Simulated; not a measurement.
**Run report: Rh, geometry relaxation**

- system: Rh (1 atom in the cell)
- method: DFT, PBE, PAW with the program's earlier generated frozen-core files (soft_1), scalar-relativistic, PAW set soft_1, no spin polarisation

The structure was built on a prototype by a generator; it need not be a known phase. It belongs to a series of runs on one base structure; here: cell and atoms relaxed from a first guess.

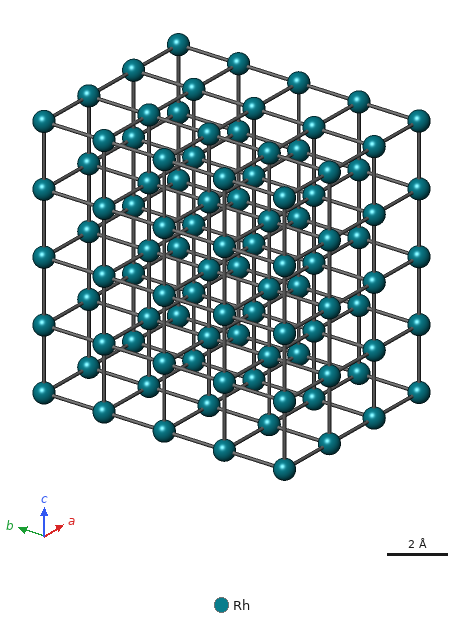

Fig. 1: The structure as given in the input (ball-and-stick view of the cell of the calculation, repeated 3 × 4 × 4, seen at an oblique angle). An atom can appear more than once, as a periodic image. Near neighbours in the periodic cell (some may lie outside the picture): Rh has 6 Rh at 2.51 Å.

The input:
```yaml
crystal:
  lattice:
    - [2.506566302, 0.0, 0.0]
    - [0.0, 2.506566302, 0.0]
    - [0.0, 0.0, 2.506566302]
  atoms:
    - { symbol: Rh, position: [0.0, 0.0, 0.0] }
kpoints:
  mp_grid: { grid: [14, 14, 14] }
scf:
  occupations: { method: fermi_dirac, width: 0.08 }
hamiltonian:
  xc: pbe
  pseudopotentials: { kind: paw, paw: { folder: soft_1 } }
output:
  forces: true
  stress: true
relax:
  f_tol: 0.005
  max_steps: 80
  cell: {}
```

Launch command:
```bash
dft run input.yaml --threads 1 --pin off --max-ram 2048MiB --backend cpu --events-out ev --progress --plain --runs-dir out
```

The program's output:
```
Engine: dft, aarch64-unknown-linux-gnu
Pseudopotentials: kind: paw
Pseudopotential: Rh, paw, valence charge 17, recommended cutoff 420 eV (normal), [file]
Functional definition: PBE
  parameter kappa = 0.804
  parameter beta = 0.06672455060314922
  exchange = pbe_x(kappa = kappa, mu = beta*pi^2/3)
  correlation = pbe_c(beta = beta)
Crystal: 1 atoms, lattice volume = 15.748 Å³
Basis set: ecut = 420 eV, 305 PW (Γ), exchange–correlation on 36×36×36 points (8 copies of the dense FFT grid, shifted against one another)
Bands: 13, of which v1, the nominal top of the filled ones, is band 9 counted from 1 (8 counted from 0)
Symmetry: 48 space group operations
Space group: Pm-3m (ITA 221), of the structure as read, at distance tolerance 2.5e-5 Å
k-points: 120 of 2744
Non-local potential: Rh, projectors of the file, l = 0: 3, l = 1: 2, l = 2: 2, l = 3: 1
PAW form: soft (Blöchl's): semilocal exchange-correlation on the pseudo side does not see the compensation charge
PAW one-centre angular grid: Rh, 590 points (default); XC on 64 Gauss nodes
Initial density: superposition of atomic densities (chi_scale 0.1, normalization cell)
Initial wavefunctions: pseudopotential atomic-orbital guess
Functional: x = pbe(κ = 0.804, μ = 0.2195149727645171), c = pbe(β = 0.06672455060314922)
SCF iter   1: F=—  HF=-6402.405915 eV  |F-HF|=—  |Δ(HF+E_count)|=         —  Δρ=7.51e-2  dr2=8.84e-1  ethr=3.10e-3  ⟨swp⟩=5.0  Hψ=8335  notcnv=0
preconditioner: auto → none  [metal: Δε(μ)=0.003 eV  Ē_g=12.714 eV  σ=0.080 eV  W_gap=0.01  n_scr=6 (ndim 8)  ℏωp=28.1 eV  f_vac=0.000  D(μ)=1.62/eV (n_scr^D=18)  sad-step TF]
SCF iter   2: F=—  HF=-6402.169696 eV  |F-HF|=—  |Δ(HF+E_count)|=   2.36e-1  Δρ=2.64e-2  dr2=9.27e-2  ethr=3.10e-3  ⟨swp⟩=2.5  Hψ=3297  notcnv=0  defer=11
SCF iter   3: F=—  HF=-6402.152935 eV  |F-HF|=—  |Δ(HF+E_count)|=   1.68e-2  Δρ=6.97e-3  dr2=2.25e-3  ethr=5.45e-4  ⟨swp⟩=2.1  Hψ=2509  notcnv=0  defer=11
SCF iter   4: F=—  HF=-6402.154601 eV  |F-HF|=—  |Δ(HF+E_count)|=   1.67e-3  Δρ=6.35e-4  dr2=1.72e-5  ethr=1.32e-5  ⟨swp⟩=2.3  Hψ=2382  notcnv=0  defer=11
SCF iter   5: F=—  HF=-6402.154653 eV  |F-HF|=—  |Δ(HF+E_count)|=   5.13e-5  Δρ=3.66e-5  dr2=1.04e-7  ethr=1.01e-7  ⟨swp⟩=2.4  Hψ=2425  notcnv=0  defer=11
SCF iter   6: F=-6402.154653 eV  HF=-6402.154653 eV  |F-HF|=4.75e-9  |Δ(HF+E_count)|=   8.83e-9  Δρ=6.83e-6  dr2=6.38e-9  ethr=5.88e-10  ⟨swp⟩=4.0  Hψ=4623  notcnv=0
SCF 1 converged in 6 iterations: F = -6402.154653 eV  dr2 = 6.38e-9
  greatest PAW one-centre occupation: 1.000 electrons in one spin orbital (limit 2), on the Rh atom at site 0 (counted from 0), in its partial waves of l = 0
relax step   1: F+E_penalty+E_count = -6402.15465251 eV  Δ(F+E_penalty+E_count) = +0.000e0 eV  max|allowed force component| = 0.000e0 eV/Å  Δτ_max = 0.0000 Å  P = +6.986 GPa  Ω = 15.748 Å³  (6 SCF iters, dr2 threshold 1.00e-7 eV, accepted)
Crystal: 1 atoms, lattice volume = 16.529 Å³
Basis set: ecut = 420 eV, 341 PW (Γ), exchange–correlation on 36×36×36 points (8 copies of the dense FFT grid, shifted against one another)
Initial density: handed on by an earlier stage of this run
Initial wavefunctions: those handed on with the density
iter 1 solved again at ethr=4.44e-6 eV; its pass at ethr=3.10e-3 eV (dr2=7.55e-4 eV) is discarded
SCF iter   1: F=—  HF=-6402.164382 eV  |F-HF|=—  |Δ(HF+E_count)|=         —  Δρ=2.75e-3  dr2=9.67e-4  ethr=4.44e-6  ⟨swp⟩=1.0  Hψ=10896  notcnv=0
preconditioner: auto → none  [metal: Δε(μ)=0.016 eV  Ē_g=12.559 eV  σ=0.080 eV  W_gap=0.05  n_scr=6 (ndim 8)  ℏωp=27.4 eV  f_vac=0.000  D(μ)=1.67/eV (n_scr^D=26)]
SCF iter   2: F=—  HF=-6402.164336 eV  |F-HF|=—  |Δ(HF+E_count)|=   4.61e-5  Δρ=1.75e-3  dr2=2.34e-4  ethr=4.44e-6  ⟨swp⟩=2.2  Hψ=2207  notcnv=0
SCF iter   3: F=—  HF=-6402.164330 eV  |F-HF|=—  |Δ(HF+E_count)|=   6.02e-6  Δρ=6.50e-4  dr2=2.64e-5  ethr=1.38e-6  ⟨swp⟩=2.4  Hψ=2249  notcnv=0
SCF iter   4: F=—  HF=-6402.164372 eV  |F-HF|=—  |Δ(HF+E_count)|=   4.20e-5  Δρ=2.05e-4  dr2=2.35e-6  ethr=1.55e-7  ⟨swp⟩=1.1  Hψ=1592  notcnv=0
SCF iter   5: F=-6402.164374 eV  HF=-6402.164374 eV  |F-HF|=3.53e-8  |Δ(HF+E_count)|=   1.86e-6  Δρ=2.97e-5  dr2=5.09e-8  ethr=5.88e-10  ⟨swp⟩=2.9  Hψ=5545  notcnv=0
SCF 2 converged in 5 iterations: F = -6402.164374 eV  dr2 = 5.09e-8
relax step   2: F+E_penalty+E_count = -6402.16437422 eV  Δ(F+E_penalty+E_count) = -9.722e-3 eV  max|allowed force component| = 0.000e0 eV/Å  Δτ_max = 0.0000 Å  P = -2.320 GPa  Ω = 16.529 Å³  energy of the carried Pulay correction = -5.451e-4 eV  (5 SCF iters, dr2 threshold 1.00e-7 eV, accepted)
Crystal: 1 atoms, lattice volume = 16.327 Å³
iter 1 solved again at ethr=3.29e-7 eV; its pass at ethr=3.10e-3 eV (dr2=5.60e-5 eV) is discarded
SCF iter   1: F=—  HF=-6402.166076 eV  |F-HF|=—  |Δ(HF+E_count)|=         —  Δρ=7.05e-4  dr2=6.81e-5  ethr=3.29e-7  ⟨swp⟩=2.0  Hψ=10618  notcnv=0
preconditioner: auto → none  [metal: Δε(μ)=0.018 eV  Ē_g=12.666 eV  σ=0.080 eV  W_gap=0.06  n_scr=6 (ndim 8)  ℏωp=27.6 eV  f_vac=0.000  D(μ)=1.64/eV (n_scr^D=18)]
SCF iter   2: F=—  HF=-6402.166095 eV  |F-HF|=—  |Δ(HF+E_count)|=   1.94e-5  Δρ=4.42e-4  dr2=1.58e-5  ethr=3.29e-7  ⟨swp⟩=2.3  Hψ=2270  notcnv=0
SCF iter   3: F=—  HF=-6402.166094 eV  |F-HF|=—  |Δ(HF+E_count)|=   1.35e-6  Δρ=1.69e-4  dr2=1.56e-6  ethr=9.28e-8  ⟨swp⟩=2.4  Hψ=2296  notcnv=0
SCF iter   4: F=-6402.166095 eV  HF=-6402.166095 eV  |F-HF|=4.01e-8  |Δ(HF+E_count)|=   1.09e-6  Δρ=2.79e-5  dr2=3.62e-8  ethr=5.88e-10  ⟨swp⟩=2.9  Hψ=5215  notcnv=0
SCF 3 converged in 4 iterations: F = -6402.166095 eV  dr2 = 3.62e-8
relax step   3: F+E_penalty+E_count = -6402.16609475 eV  Δ(F+E_penalty+E_count) = -1.721e-3 eV  max|allowed force component| = 0.000e0 eV/Å  Δτ_max = 0.0000 Å  P = -0.167 GPa  Ω = 16.327 Å³  energy of the carried Pulay correction = -4.068e-4 eV  (4 SCF iters, dr2 threshold 1.00e-7 eV, accepted)
Crystal: 1 atoms, lattice volume = 16.312 Å³
iter 1 solved again at ethr=2.57e-9 eV; its pass at ethr=3.10e-3 eV (dr2=4.36e-7 eV) is discarded
SCF iter   1: F=—  HF=-6402.166087 eV  |F-HF|=—  |Δ(HF+E_count)|=         —  Δρ=7.67e-5  dr2=5.48e-7  ethr=2.57e-9  ⟨swp⟩=2.0  Hψ=10275  notcnv=0
preconditioner: auto → none  [metal: Δε(μ)=0.018 eV  Ē_g=12.678 eV  σ=0.080 eV  W_gap=0.06  n_scr=6 (ndim 8)  ℏωp=27.6 eV  f_vac=0.000  D(μ)=1.64/eV (n_scr^D=18)]
SCF iter   2: F=—  HF=-6402.166113 eV  |F-HF|=—  |Δ(HF+E_count)|=   2.64e-5  Δρ=4.77e-5  dr2=1.49e-7  ethr=2.57e-9  ⟨swp⟩=2.0  Hψ=2087  notcnv=0
SCF iter   3: F=-6402.166113 eV  HF=-6402.166113 eV  |F-HF|=4.07e-9  |Δ(HF+E_count)|=   3.03e-8  Δρ=1.69e-5  dr2=2.23e-8  ethr=4.10e-10  ⟨swp⟩=4.0  Hψ=4593  notcnv=0
SCF 4 converged in 3 iterations: F = -6402.166113 eV  dr2 = 2.23e-8
relax step   4: F+E_penalty+E_count = -6402.16611330 eV  Δ(F+E_penalty+E_count) = -1.855e-5 eV  max|allowed force component| = 0.000e0 eV/Å  Δτ_max = 0.0000 Å  P = +0.004 GPa  Ω = 16.312 Å³  energy of the carried Pulay correction = -3.961e-4 eV  (3 SCF iters, dr2 threshold 6.96e-8 eV, accepted)
Initial wavefunctions: pseudopotential atomic-orbital guess (no wavefunctions were taken with the density)
iter 1 solved again at ethr=1.08e-8 eV; its pass at ethr=3.10e-3 eV (dr2=1.84e-6 eV) is discarded
SCF iter   1: F=—  HF=-6402.166470 eV  |F-HF|=—  |Δ(HF+E_count)|=         —  Δρ=9.60e-5  dr2=3.23e-7  ethr=1.08e-8  ⟨swp⟩=3.1  Hψ=13038  notcnv=0
SCF iter   2: F=—  HF=-6402.166497 eV  |F-HF|=—  |Δ(HF+E_count)|=   2.66e-5  Δρ=4.70e-5  dr2=9.02e-8  ethr=1.90e-9  ⟨swp⟩=2.2  Hψ=2557  notcnv=0
SCF iter   3: F=—  HF=-6402.166497 eV  |F-HF|=—  |Δ(HF+E_count)|=   6.28e-8  Δρ=2.15e-5  dr2=1.38e-8  ethr=5.31e-10  ⟨swp⟩=2.2  Hψ=2006  notcnv=0
SCF iter   4: F=—  HF=-6402.166497 eV  |F-HF|=—  |Δ(HF+E_count)|=   2.58e-8  Δρ=2.71e-6  dr2=3.09e-10  ethr=8.11e-11  ⟨swp⟩=2.0  Hψ=2575  notcnv=0
SCF iter   5: F=-6402.166497 eV  HF=-6402.166497 eV  |F-HF|=1.82e-12  |Δ(HF+E_count)|=  4.89e-10  Δρ=1.48e-7  dr2=1.22e-12  ethr=1.00e-12  ⟨swp⟩=3.4  Hψ=6543  notcnv=0
SCF 5 converged in 5 iterations: F = -6402.166497 eV  dr2 = 1.22e-12
relax step   5: F+E_penalty+E_count = -6402.16649691 eV  Δ(F+E_penalty+E_count) = -3.836e-4 eV  max|allowed force component| = 0.000e0 eV/Å  Δτ_max = 0.0000 Å  P = -0.008 GPa  Ω = 16.312 Å³  stress off target by 7.60e-3 GPa  SCF on the basis re-selected at this cell (its energy is not comparable with the rows above)  (5 SCF iters)
```

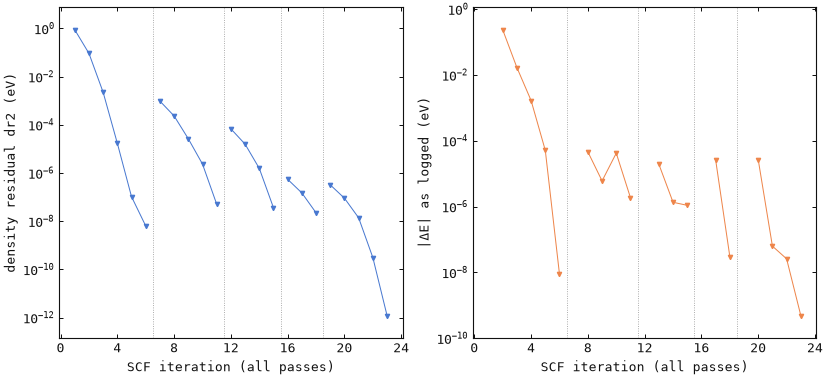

Fig. 2: Convergence of the self-consistent field: density residual dr2 and size of the energy change against the SCF iteration. The dotted lines part the SCF passes of the relaxation: geometry steps, rejected trials and re-solves on a re-selected basis. The 5 passes take 3 to 6 iterations each, 23 in all.

```
basis re-selected at this cell: Δ(F+E_penalty+E_count) = -3.836e-4 eV, ΔP = -0.012 GPa vs the last step (what re-selecting the basis moved, of the pressure what is left beyond the Pulay correction that the steps carried, after the strain that the cell walked since its last selection, with what the two solves' SCF thresholds leave and, on support functions, any second-order correction that the steps lacked; it is no measure of the basis error at this ecutwfc). This SCF's stress stands 7.60e-3 GPa from its target on what of the cell is left free (relax.cell.stress_tol is 5.00e-2 GPa) and its largest allowed force component is 0.00e0 eV/Å (relax.f_tol is 5.00e-3 eV/Å): within both
SCF converged after 5 iterations
Free energy (F): -6402.166497 eV
Harris-Foulkes:  -6402.166497 eV  (|F-HF|=1.82e-12)
Internal energy: -6402.131505 eV  (E = F + TS)
E sigma→0 (E₀):  -6402.149001 eV
Entropy (-TS):   -0.034992 eV (-34.992 meV/atom)
Fermi energy:    18.060259 eV
--- Per-component energies (eV) ---
  E_band       = -151.130282
  E_kinetic    = 537.078081
  E_local      = -1767.281219  (includes V_loc(G=0)·N_el)
  E_nonlocal   = 300.647572
  E_hartree    = 660.348881
  E_xc         = -200.699692
  E_vxc        = -251.720514  (∫ρ·V_xc dr)
  E_paw        = -3604.361538  (= ΣΔE_a)
  E_vpaw       = -290.552063  (= ΣTr[D̂ρ^β])
  E_aug_tail   = 0.000139  (compensation charges beyond the density's cutoff)
  E_ewald      = -2327.863729
  E_smearing   = -0.034992  (= −TS)
  E_closure    = 0.000000  (closes the sum)
  Σ components = -6402.166497   (vs F -6402.166497, Δ=0.00e0)
--- Forces (eV/Å), atoms counted from 1 ---
  atom   1  Rh     0.00000000     0.00000000    -0.00000000
  max |Σ_I F_I| component: 2.67e-32 eV/Å
--- Stress (GPa, compression-positive) ---
       -0.007603       0.000000      -0.000000
        0.000000      -0.007603       0.000000
       -0.000000       0.000000      -0.007603
  P = ⅓ Tr σ = -0.0076 GPa (-0.076 kbar)
--- Relaxed structure (4 steps of the walk, 4 accepted, 1 SCFs on fresh bases) ---
  F+E_penalty+E_count = -6402.16649691 eV   max|allowed force component| = 0.000e0 eV/Å   (the final SCF, on the basis selected at the relaxed cell)
  cell:  # Å, volume = 16.3118 Å³
    - [2.536103454387768, 1.1234591342258874e-33, -2.5679065925163143e-34]
    - [1.1234591342258874e-33, 2.536103454387768, 0.0]
    - [-5.135813185032629e-34, 0.0, 2.536103454387768]
  atoms:
    - { symbol: Rh, position: [0.0, 0.0, 0.0] }
```

Trajectory as extended XYZ (Å, eV, eV/Å), 5 frames, from step=1 to step=5:
```
1
Lattice="2.5066 0.0000 0.0000 0.0000 2.5066 0.0000 0.0000 0.0000 2.5066" Properties=species:S:1:pos:R:3:forces:R:3 step=1 energy=-6402.15465 pressure_GPa=6.99
Rh    0.0000    0.0000    0.0000    0.0000   0.0000   0.0000
1
Lattice="2.5473 0.0000 0.0000 0.0000 2.5473 0.0000 0.0000 0.0000 2.5473" Properties=species:S:1:pos:R:3:forces:R:3 step=2 energy=-6402.16437 pressure_GPa=-2.32
Rh    0.0000    0.0000    0.0000    0.0000   0.0000   0.0000
1
Lattice="2.5369 0.0000 0.0000 0.0000 2.5369 0.0000 0.0000 0.0000 2.5369" Properties=species:S:1:pos:R:3:forces:R:3 step=3 energy=-6402.16609 pressure_GPa=-0.17
Rh    0.0000    0.0000    0.0000    0.0000   0.0000   0.0000
1
Lattice="2.5361 0.0000 0.0000 0.0000 2.5361 0.0000 0.0000 0.0000 2.5361" Properties=species:S:1:pos:R:3:forces:R:3 step=4 energy=-6402.16611 pressure_GPa=0.00
Rh    0.0000    0.0000    0.0000    0.0000   0.0000   0.0000
1
Lattice="2.5361 0.0000 0.0000 0.0000 2.5361 0.0000 0.0000 0.0000 2.5361" Properties=species:S:1:pos:R:3:forces:R:3 step=5 energy=-6402.16650 pressure_GPa=-0.01
Rh    0.0000    0.0000    0.0000    0.0000   0.0000   0.0000
```

Key numbers:

```json
{"quantity": "outcome", "value": "converged"}
{"quantity": "space group (tolerance 0.01 Å)", "value": "Pm-3m (221)"}
{"quantity": "electrons treated", "value": "17"}
{"quantity": "free energy", "value": "−6402.1665 eV"}
{"quantity": "Fermi energy", "value": "18.060 eV"}
{"quantity": "pressure", "value": "−0.01 GPa"}
{"quantity": "final volume", "value": "16.31 Å³"}
{"quantity": "largest force (length of the vector) at the end", "value": "under 0.001 eV/Å"}
{"quantity": "final cell", "value": "a = 2.536 Å, b = 2.536 Å, c = 2.536 Å, α = 90.00°, β = 90.00°, γ = 90.00°"}
{"quantity": "hardware", "value": "1 thread of Arm Neoverse V1, 24 GiB of memory available, shared host"}
{"quantity": "wall time", "value": "6.6 s"}
{"quantity": "peak memory", "value": "0.28 GiB"}
```
